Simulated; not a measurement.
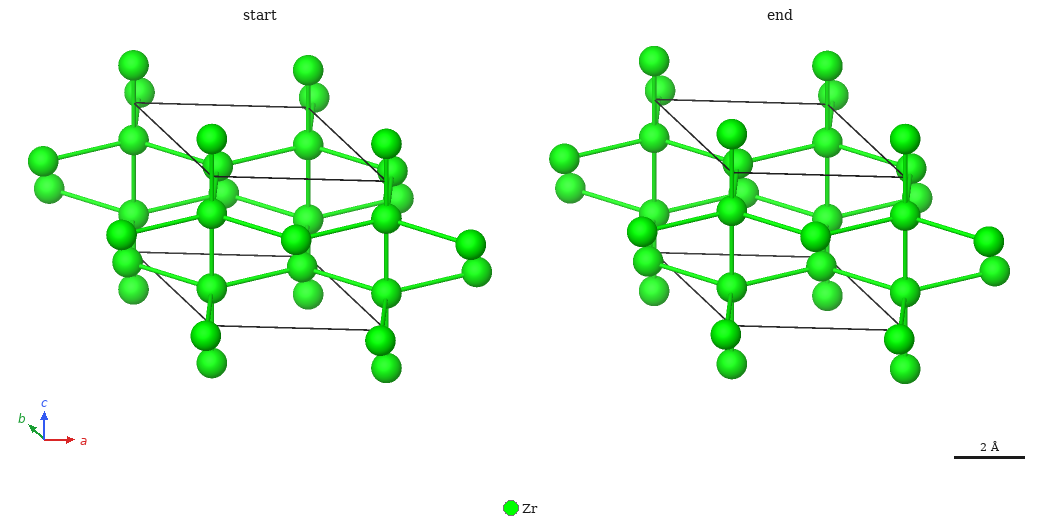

The structure of crystalline Zr (built on the graphite_194 type) (coarse preliminary run) before (left) and after (right) a relaxation, at one scale.

A ball-and-stick model of the cell of the calculation, seen from a free direction.

Case: graphite type (P6_3/mmc, No. 194).

Method: DFT PBE, scalar-relativistic, plane waves, PAW.

Input
```yaml
crystal:
  lattice:
    - [5.0353910908, 0.0, 0.0]
    - [-2.5176955454, 4.3607766026, 0.0]
    - [0.0, 0.0, 4.8720080187]
  atoms:
    - { symbol: Zr, position: [0.0, 0.0, 0.25] }
    - { symbol: Zr, position: [0.0, 0.0, 0.75] }
    - { symbol: Zr, position: [0.3333333333, 0.6666666667, 0.75] }
    - { symbol: Zr, position: [0.6666666667, 0.3333333333, 0.25] }
basis:
  ecutwfc: 420
kpoints:
  mp_grid: { grid: [6, 6, 4] }
hamiltonian:
  xc: pbe
scf:
  occupations: { method: gaussian, width: 0.1 }
  lower_state_search: "off"
output:
  forces: true
  stress: true
  eigenvalues: true
relax:
  adjacent_minimum: "off"
  f_tol: 0.04
  max_steps: 70
  cell: { stress_tol: 0.4 }
```

Question: What changed between the two?

Answer: The atoms keep their places relative to the cell (all moves are under 0.005 Å). Cell: a = b 5.035 → 4.998 Å (−0.7 %), c 4.872 → 4.999 Å (+2.6 %). Volume +1.1 %. Some distances before and after: Zr1–Zr2 2.436 → 2.499 Å, Zr1–Zr4 2.907 → 2.886 Å. The space group stays P6_3/mmc (No. 194). Over 2 accepted moves (3 points after the start) the energy falls by 11.6 meV per atom. All forces vanish by symmetry, so only the cell relaxes. The pressure goes from 1.12 to −0.04 GPa. The SCF was repeated once at an unchanged geometry on a basis and grid sized afresh for the cell, which shifted the energy by 0.1 meV per atom at most. The run took roughly 16 core-seconds on a shared host.
